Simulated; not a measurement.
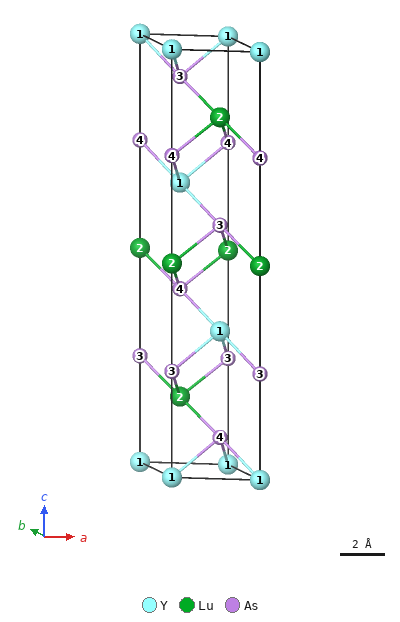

Figure 1. The structure as given in the input (ball-and-stick view of the cell 3 times as large as that of the calculation, set on its symmetry axes, seen slightly off an axis; atoms are numbered from 1 in the order of the input). An atom can appear more than once, as a periodic image. Near neighbours in the periodic cell (some may lie outside the picture): Y has 6 As at 2.90 Å; Lu has 6 As at 2.85 Å; As has 3 Lu at 2.85 Å and 3 Y at 2.90 Å.

# Run report: YLuAs₂, molecular dynamics (part 1 of 3)

- system: YLuAs₂ (4 atoms in the cell)
- method: DFT, r2SCAN, plane waves, PAW, no spin polarisation

The structure was built on a prototype by a generator; it need not be a known phase. The geometry comes from this level: r2SCAN. It belongs to a series of runs on one base structure; here: NVT, Langevin thermostat at 1700 K. Figures and captions count atoms from 1; the log counts them from 0 in places.

## Input
```yaml
crystal:
  lattice:
    - [2.0351943481, 1.1750200047, 6.632643202]
    - [-2.0351943481, 1.1750200047, 6.632643202]
    - [0.0, -2.3500400095, 6.632643202]
  atoms:
    - { symbol: "Y", position: [1.0, 0.0, 0.0] }
    - { symbol: Lu, position: [0.5, 0.5, 0.5] }
    - { symbol: As, position: [0.2478776929, 0.2478776929, 0.2478776929] }
    - { symbol: As, position: [0.7521223071, 0.7521223071, 0.7521223071] }
kpoints:
  mp_grid: { grid: [4, 4, 4] }
hamiltonian:
  xc: r2scan
scf:
  occupations: { method: fermi_dirac, width: 0.146 }
md:
  ensemble: nvt_langevin
  temperature: 1700
  timestep: 1.5
  n_steps: 40
  initial_velocities: maxwell_boltzmann
  seed: 4130
```

Launch command:
```bash
dft run input.yaml --threads 4 --pin off --max-ram 3686MiB --backend cpu --events-out ev --progress --plain --runs-dir out
```

## What the program printed
```
Warning: md: disabling space-group detection — thermal motion breaks the input geometry's symmetry, so no spatial operation reduces the k-mesh or symmetrises the density; time reversal is kept, so that k and −k are solved as one point where they differ and the mesh holds both, and exact exchange and, on two spinor components, a DFT+U term hold to it where the run has them: on two components no moment then forms, and a state that bears one, which a typed moment (crystal.atoms[].spin; refused beside efield: under a hybrid functional) reaches, can lie lower, under hf by electronvolts; crystal.symmetry.detect: false (a key that needs symmetry detection or time reversal refuses this as the deck is read) with time_reversal: false beside it drops time reversal too
basis.fft_grid_basis auto: the FFT boxes are laid along the combinations [[1, 0, -1], [0, 1, -1], [0, 0, 1]] of the cell's own vectors, 4.070, 4.070 and 7.037 Å long. The dense box has 30×30×54 points. Along the cell's own vectors, as sized, it would have 54×54×54, 3.24 times as many. Of the 12 symmetry operations that the crystal satisfies within crystal.symmetry.tolerance (time reversal apart; of a slab, those that keep its plane) the dense box along the cell's own vectors carries 12, and the one as laid loses 8 of those. basis.fft_grid_basis: typed keeps the cell's own vectors: state it where this run's energies or levels are differenced outside the engine with another run's, or held beside a run that keeps those vectors.
band count auto-derived: 41, from the close of a first SCF at 40 (N_el = 66.0; filled up to band 33; 40 by the electrons, moments and atoms)
Engine: dft, aarch64-unknown-linux-gnu
Pseudopotentials: kind: paw
Pseudopotential: Y, paw, valence charge 11, recommended cutoff 500 eV (meta_gga), Y.paw
Pseudopotential: Lu, paw, valence charge 25, recommended cutoff 500 eV (meta_gga), Lu.paw
Pseudopotential: As, paw, valence charge 15, recommended cutoff 500 eV (meta_gga), As.paw
Functional definition: r2SCAN
  parameter k0 = 0.174
  parameter k1 = 0.065
  parameter a1 = 4.9479
  exchange = r2scan_x(k0 = k0, k1 = k1, a1 = a1)
  correlation = r2scan_c
Crystal: 4 atoms, lattice volume = 95.168 Å³
Basis set: ecut = 500 eV, 2437 PW (Γ), FFT grids on a1−a3, a2−a3, a3, exchange–correlation on 120×120×216 points (64 copies of the dense FFT grid, shifted against one another)
Bands: 40, of which v1, the nominal top of the filled ones, is band 33 counted from 1 (32 counted from 0)
Symmetry: 1 space group operations
k-points: 36 of 64 (time reversal used)
Non-local potential: Y, projectors of the file, l = 0: 3, l = 1: 2, l = 2: 2, l = 3: 1
Non-local potential: Lu, projectors of the file, l = 0: 3, l = 1: 2, l = 2: 2, l = 3: 3
Non-local potential: As, projectors of the file, l = 0: 2, l = 1: 2, l = 2: 3, l = 3: 1
PAW form: soft (Blöchl's): semilocal exchange-correlation on the pseudo side does not see the compensation charge
PAW frozen core: Y, regenerated for the run's functional (the file was generated under x = pbe(κ = 0.804, μ = 0.2195149727645171), c = pbe(β = 0.06672455060314922))
PAW frozen core: Lu, regenerated for the run's functional (the file was generated under x = pbe(κ = 0.804, μ = 0.2195149727645171), c = pbe(β = 0.06672455060314922))
PAW frozen core: As, regenerated for the run's functional (the file was generated under x = pbe(κ = 0.804, μ = 0.2195149727645171), c = pbe(β = 0.06672455060314922))
PAW one-centre angular grid: Y, 590 points (default); XC on 160 Gauss nodes
PAW one-centre angular grid: Lu, 974 points (default); XC on 160 Gauss nodes
PAW one-centre angular grid: As, 590 points (default); XC on 160 Gauss nodes
Initial density: superposition of atomic densities (neutral atoms: chi_scale 0, normalization atom), corrected by the library's trained network
Initial wavefunctions: pseudopotential atomic-orbital guess
Functional: x = r2scan, c = r2scan; τ floored in thin density (d = 2e-4 eV/Å³)
SCF iter   1: F=—  HF=-28339.581345 eV  |F-HF|=—  |Δ(HF+E_count)|=         —  Δρ=8.40e-3  dr2=1.13e-1  dr2_τ=2.70e-2  ethr=1.77e-3  ⟨swp⟩=5.8  Hψ=5914  notcnv=0
preconditioner: auto → Resta (q_TF=auto, 2.567 Å⁻¹)  ε∞=7.0  [insulator: Δε(μ)=0.596 eV  Ē_g=8.489 eV  σ=0.146 eV  W_gap=0.77  n_scr=28 (ndim 8)  ℏωp=20.8 eV  f_vac=0.000  D(μ)=0.25/eV (n_scr^D=0)  ε∞_Penn≈7.0]
SCF iter   2: F=—  HF=-28339.617592 eV  |F-HF|=—  |Δ(HF+E_count)|=   3.62e-2  Δρ=5.71e-3  dr2=3.90e-2  dr2_τ=3.63e-3  ethr=1.71e-4  ⟨swp⟩=3.1  Hψ=4387  notcnv=0  defer=6
SCF iter   3: F=—  HF=-28339.602756 eV  |F-HF|=—  |Δ(HF+E_count)|=   1.48e-2  Δρ=3.30e-3  dr2=1.60e-2  dr2_τ=3.96e-4  ethr=5.91e-5  ⟨swp⟩=2.3  Hψ=2689  notcnv=0  defer=6
SCF iter   4: F=—  HF=-28339.600205 eV  |F-HF|=—  |Δ(HF+E_count)|=   2.55e-3  Δρ=1.20e-3  dr2=1.98e-3  dr2_τ=6.26e-5  ethr=2.42e-5  ⟨swp⟩=2.0  Hψ=2215  notcnv=0  defer=6
SCF iter   5: F=—  HF=-28339.600081 eV  |F-HF|=—  |Δ(HF+E_count)|=   1.24e-4  Δρ=4.04e-4  dr2=1.06e-4  dr2_τ=5.70e-6  ethr=2.99e-6  ⟨swp⟩=2.5  Hψ=2613  notcnv=0  defer=6
SCF iter   6: F=—  HF=-28339.600154 eV  |F-HF|=—  |Δ(HF+E_count)|=   7.26e-5  Δρ=1.21e-4  dr2=1.85e-5  dr2_τ=3.91e-7  ethr=1.60e-7  ⟨swp⟩=2.0  Hψ=2524  notcnv=0  defer=6
SCF iter   7: F=—  HF=-28339.600163 eV  |F-HF|=—  |Δ(HF+E_count)|=   9.64e-6  Δρ=2.23e-5  dr2=5.87e-7  dr2_τ=1.17e-8  ethr=2.81e-8  ⟨swp⟩=2.0  Hψ=2084  notcnv=0  defer=6
SCF iter   8: F=-28339.600164 eV  HF=-28339.600164 eV  |F-HF|=1.50e-8  |Δ(HF+E_count)|=   5.06e-7  Δρ=5.84e-6  dr2=5.01e-8  dr2_τ=2.19e-9  ethr=1.52e-10  ⟨swp⟩=6.0  Hψ=7069  notcnv=0
SCF 1, on 40 bands, converged in 8 iterations: F = -28339.600164 eV; the run's SCF on all bands comes behind
  greatest PAW one-centre occupation: 0.999 electrons in one spin orbital (limit 2), on the As atom at site 3 (counted from 0), in its partial waves of l = 2
Bands: 41, of which v1, the nominal top of the filled ones, is band 33 counted from 1 (32 counted from 0)
Initial density: handed on by an earlier stage of this run
iter 1 solved again at ethr=1.44e-8 eV; its pass at ethr=3.10e-3 eV (dr2=9.48e-6 eV) is discarded
SCF iter   1: F=—  HF=-28339.600162 eV  |F-HF|=—  |Δ(HF+E_count)|=         —  Δρ=5.76e-6  dr2=4.84e-8  dr2_τ=2.16e-9  ethr=1.44e-8  ⟨swp⟩=4.9  Hψ=11974  notcnv=0
preconditioner: auto → Resta (q_TF=auto, 2.567 Å⁻¹)  ε∞=7.2  [insulator: Δε(μ)=0.674 eV  Ē_g=8.368 eV  σ=0.146 eV  W_gap=0.82  n_scr=28 (ndim 8)  ℏωp=20.8 eV  f_vac=0.000  D(μ)=0.25/eV (n_scr^D=0)  ε∞_Penn≈7.2]
SCF iter   2: F=—  HF=-28339.600164 eV  |F-HF|=—  |Δ(HF+E_count)|=   1.51e-6  Δρ=4.86e-6  dr2=2.32e-8  dr2_τ=9.95e-10  ethr=7.33e-11  ⟨swp⟩=3.1  Hψ=3199  notcnv=0
SCF iter   3: F=—  HF=-28339.600164 eV  |F-HF|=—  |Δ(HF+E_count)|=   4.69e-9  Δρ=2.50e-6  dr2=8.34e-9  dr2_τ=2.86e-10  ethr=3.51e-11  ⟨swp⟩=2.0  Hψ=2207  notcnv=0
SCF iter   4: F=-28339.600164 eV  HF=-28339.600164 eV  |F-HF|=3.17e-10  |Δ(HF+E_count)|=   5.43e-9  Δρ=9.54e-7  dr2=1.19e-9  dr2_τ=1.89e-11  ethr=6.06e-12  ⟨swp⟩=6.0  Hψ=6332  notcnv=0
SCF 2 converged in 4 iterations: F = -28339.600164 eV  dr2 = 1.19e-9
NSCF: frozen V_eff on 36 k-points
md step     0: t =     0.00 fs  T =  1275.0 K  F+E_penalty+E_count = -28339.60016391 eV  E_kin = 0.659226 eV  (12 SCF iters)
Initial wavefunctions: those handed on with the density
iter 1 solved again at ethr=9.79e-7 eV; its pass at ethr=3.10e-3 eV (dr2=6.46e-4 eV) is discarded
SCF iter   1: F=—  HF=-28339.595424 eV  |F-HF|=—  |Δ(HF+E_count)|=         —  Δρ=9.14e-4  dr2=6.92e-4  dr2_τ=7.42e-3  ethr=9.79e-7  ⟨swp⟩=2.4  Hψ=8427  notcnv=0
preconditioner: auto → Resta (q_TF=auto, 2.567 Å⁻¹)  ε∞=7.2  [insulator: Δε(μ)=0.670 eV  Ē_g=8.371 eV  σ=0.146 eV  W_gap=0.81  n_scr=28 (ndim 8)  ℏωp=20.8 eV  f_vac=0.000  D(μ)=0.25/eV (n_scr^D=0)  ε∞_Penn≈7.2]
SCF iter   2: F=—  HF=-28339.598891 eV  |F-HF|=—  |Δ(HF+E_count)|=   3.47e-3  Δρ=4.99e-4  dr2=1.90e-4  dr2_τ=5.36e-6  ethr=9.79e-7  ⟨swp⟩=2.0  Hψ=2664  notcnv=0
SCF iter   3: F=—  HF=-28339.598868 eV  |F-HF|=—  |Δ(HF+E_count)|=   2.36e-5  Δρ=1.42e-4  dr2=1.19e-5  dr2_τ=8.36e-7  ethr=2.88e-7  ⟨swp⟩=2.0  Hψ=2244  notcnv=0
SCF iter   4: F=—  HF=-28339.598871 eV  |F-HF|=—  |Δ(HF+E_count)|=   3.79e-6  Δρ=4.43e-5  dr2=1.56e-6  dr2_τ=2.30e-7  ethr=1.80e-8  ⟨swp⟩=3.0  Hψ=2748  notcnv=0
SCF iter   5: F=—  HF=-28339.598873 eV  |F-HF|=—  |Δ(HF+E_count)|=   2.07e-6  Δρ=2.73e-5  dr2=5.44e-7  dr2_τ=6.27e-8  ethr=2.37e-9  ⟨swp⟩=3.0  Hψ=3033  notcnv=0
SCF iter   6: F=—  HF=-28339.598873 eV  |F-HF|=—  |Δ(HF+E_count)|=   5.79e-7  Δρ=1.34e-5  dr2=1.34e-7  dr2_τ=5.40e-9  ethr=8.24e-10  ⟨swp⟩=3.0  Hψ=3206  notcnv=0
SCF iter   7: F=—  HF=-28339.598873 eV  |F-HF|=—  |Δ(HF+E_count)|=   5.57e-8  Δρ=4.00e-6  dr2=1.57e-8  dr2_τ=1.16e-9  ethr=2.03e-10  ⟨swp⟩=2.0  Hψ=2591  notcnv=0
SCF iter   8: F=-28339.598873 eV  HF=-28339.598873 eV  |F-HF|=2.20e-9  |Δ(HF+E_count)|=   4.92e-9  Δρ=1.96e-6  dr2=2.50e-9  dr2_τ=1.96e-10  ethr=6.06e-12  ⟨swp⟩=6.0  Hψ=6896  notcnv=0
SCF 3 converged in 8 iterations: F = -28339.598873 eV  dr2 = 2.50e-9
  greatest PAW one-centre occupation: 0.999 electrons in one spin orbital (limit 2), on the As atom at site 2 (counted from 0), in its partial waves of l = 2
md step     1: t =     1.50 fs  T =  1253.7 K  F+E_penalty+E_count = -28339.59887294 eV  E_kin = 0.648227 eV  (8 SCF iters)
[... from here on the SCF iterations and repeated set-up lines of each step are left out, up to the last step ...]
SCF 4 converged in 8 iterations: F = -28339.595407 eV  dr2 = 2.28e-9
md step     2: t =     3.00 fs  T =  1037.6 K  F+E_penalty+E_count = -28339.59540667 eV  E_kin = 0.536490 eV  (8 SCF iters)
SCF 5 converged in 8 iterations: F = -28339.589829 eV  dr2 = 1.95e-9
md step     3: t =     4.50 fs  T =  1200.1 K  F+E_penalty+E_count = -28339.58982904 eV  E_kin = 0.620486 eV  (8 SCF iters)
SCF 6 converged in 8 iterations: F = -28339.581602 eV  dr2 = 1.72e-9
md step     4: t =     6.00 fs  T =  1272.8 K  F+E_penalty+E_count = -28339.58160220 eV  E_kin = 0.658107 eV  (8 SCF iters)
SCF 7 converged in 5 iterations: F = -28339.571284 eV  dr2 = 2.43e-9
md step     5: t =     7.50 fs  T =  1209.1 K  F+E_penalty+E_count = -28339.57128383 eV  E_kin = 0.625166 eV  (5 SCF iters)
SCF 8 converged in 5 iterations: F = -28339.559615 eV  dr2 = 2.44e-9
md step     6: t =     9.00 fs  T =  1109.1 K  F+E_penalty+E_count = -28339.55961512 eV  E_kin = 0.573448 eV  (5 SCF iters)
SCF 9 converged in 5 iterations: F = -28339.546144 eV  dr2 = 1.23e-9
md step     7: t =    10.50 fs  T =  1143.5 K  F+E_penalty+E_count = -28339.54614407 eV  E_kin = 0.591238 eV  (5 SCF iters)
SCF 10 converged in 6 iterations: F = -28339.531753 eV  dr2 = 1.68e-9
md step     8: t =    12.00 fs  T =  1072.5 K  F+E_penalty+E_count = -28339.53175283 eV  E_kin = 0.554550 eV  (6 SCF iters)
SCF 11 converged in 5 iterations: F = -28339.517483 eV  dr2 = 3.79e-9
md step     9: t =    13.50 fs  T =  1098.1 K  F+E_penalty+E_count = -28339.51748273 eV  E_kin = 0.567768 eV  (5 SCF iters)
SCF 12 converged in 8 iterations: F = -28339.504041 eV  dr2 = 1.14e-9
md step    10: t =    15.00 fs  T =   772.4 K  F+E_penalty+E_count = -28339.50404142 eV  E_kin = 0.399381 eV  (8 SCF iters)
SCF 13 converged in 5 iterations: F = -28339.491037 eV  dr2 = 1.31e-9
md step    11: t =    16.50 fs  T =   836.8 K  F+E_penalty+E_count = -28339.49103673 eV  E_kin = 0.432654 eV  (5 SCF iters)
SCF 14 converged in 5 iterations: F = -28339.476126 eV  dr2 = 1.01e-9
md step    12: t =    18.00 fs  T =   943.5 K  F+E_penalty+E_count = -28339.47612640 eV  E_kin = 0.487833 eV  (5 SCF iters)
SCF 15 converged in 5 iterations: F = -28339.460199 eV  dr2 = 1.95e-9
md step    13: t =    19.50 fs  T =   898.7 K  F+E_penalty+E_count = -28339.46019923 eV  E_kin = 0.464653 eV  (5 SCF iters)
SCF 16 converged in 5 iterations: F = -28339.445895 eV  dr2 = 8.06e-10
md step    14: t =    21.00 fs  T =   620.0 K  F+E_penalty+E_count = -28339.44589508 eV  E_kin = 0.320572 eV  (5 SCF iters)
SCF 17 converged in 6 iterations: F = -28339.433249 eV  dr2 = 1.01e-9
md step    15: t =    22.50 fs  T =   581.7 K  F+E_penalty+E_count = -28339.43324936 eV  E_kin = 0.300773 eV  (6 SCF iters)
SCF 18 converged in 5 iterations: F = -28339.421200 eV  dr2 = 2.51e-9
md step    16: t =    24.00 fs  T =   526.7 K  F+E_penalty+E_count = -28339.42119997 eV  E_kin = 0.272338 eV  (5 SCF iters)
SCF 19 converged in 6 iterations: F = -28339.409951 eV  dr2 = 8.69e-10
md step    17: t =    25.50 fs  T =   476.2 K  F+E_penalty+E_count = -28339.40995059 eV  E_kin = 0.246228 eV  (6 SCF iters)
SCF 20 converged in 5 iterations: F = -28339.401061 eV  dr2 = 9.45e-10
md step    18: t =    27.00 fs  T =   353.5 K  F+E_penalty+E_count = -28339.40106118 eV  E_kin = 0.182779 eV  (5 SCF iters)
SCF 21 converged in 5 iterations: F = -28339.393484 eV  dr2 = 1.05e-9
md step    19: t =    28.50 fs  T =   529.1 K  F+E_penalty+E_count = -28339.39348443 eV  E_kin = 0.273557 eV  (5 SCF iters)
SCF 22 converged in 8 iterations: F = -28339.386948 eV  dr2 = 2.63e-9
md step    20: t =    30.00 fs  T =   474.8 K  F+E_penalty+E_count = -28339.38694805 eV  E_kin = 0.245492 eV  (8 SCF iters)
SCF 23 converged in 5 iterations: F = -28339.382270 eV  dr2 = 2.36e-9
md step    21: t =    31.50 fs  T =   569.9 K  F+E_penalty+E_count = -28339.38226998 eV  E_kin = 0.294664 eV  (5 SCF iters)
SCF 24 converged in 6 iterations: F = -28339.377675 eV  dr2 = 5.77e-10
md step    22: t =    33.00 fs  T =   506.4 K  F+E_penalty+E_count = -28339.37767461 eV  E_kin = 0.261855 eV  (6 SCF iters)
SCF 25 converged in 6 iterations: F = -28339.373659 eV  dr2 = 4.30e-10
```

Cost: the r2SCAN dynamics run behind this (4 atoms in its input) took 5.2 min (wall time) on 4 threads of Arm Neoverse V2, with a peak memory of 0.44 GiB. The host was shared with other jobs. The program was a development build.
